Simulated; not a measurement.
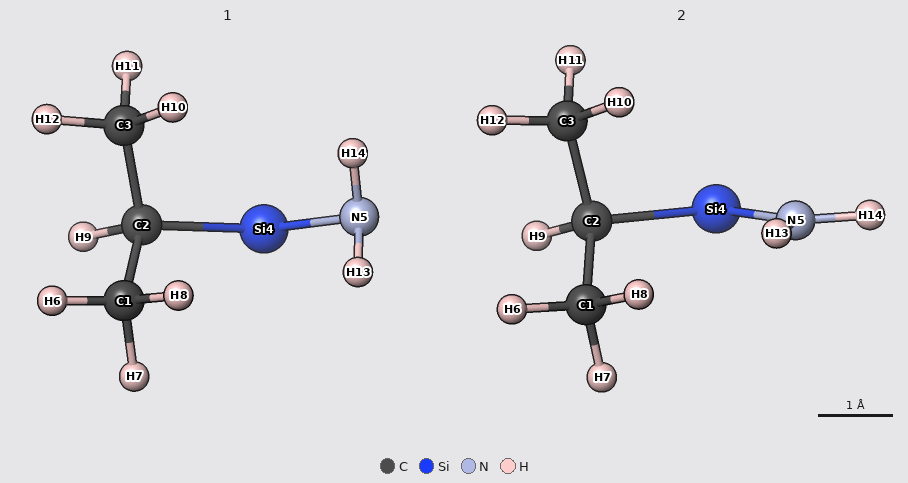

Two geometries of C$_{3}$H$_{9}$NSi (coarse preliminary run), drawn at one scale. One is the start of a relaxation, the other its converged end. Style: ball-and-stick. Shown from a free direction.

Computed with RKS PBE-D4/def2-SVP. Set-up: force threshold 0.03 eV/Å; at most 200 steps.

Q: Which one is relaxed?

A: Structure 2 is the relaxed one. The start comes from a force field. H14 moves most after the best rigid fit: 1.27 Å. Largest moves by element: H 1.27 Å, N 0.29 Å, Si 0.28 Å, C 0.16 Å. Near-neighbour distances that change, for instance: C1–H6 1.051 → 1.113 Å, C2–Si4 1.907 → 1.960 Å, C3–H10 1.063 → 1.111 Å, N5–H14 0.981 → 1.024 Å. Among the angles between lasting bonds that change: Si4–N5–H13 112.3° → 126.9°, Si4–N5–H14 108.7° → 121.6°, C2–Si4–N5 109.1° → 98.4°. After 13 accepted moves (14 points after the start) the energy has fallen by 144.6 kJ/mol. Largest force component: 3.1 eV/Å at the start, 0.018 eV/Å at the end. The line search rejected the trial step at point 11 of the run, counted from 0. The run took about 80 core-seconds on a shared host.

Hardware used: 4 threads of Arm Neoverse V2. The machine was shared with other jobs. The program was a development build.
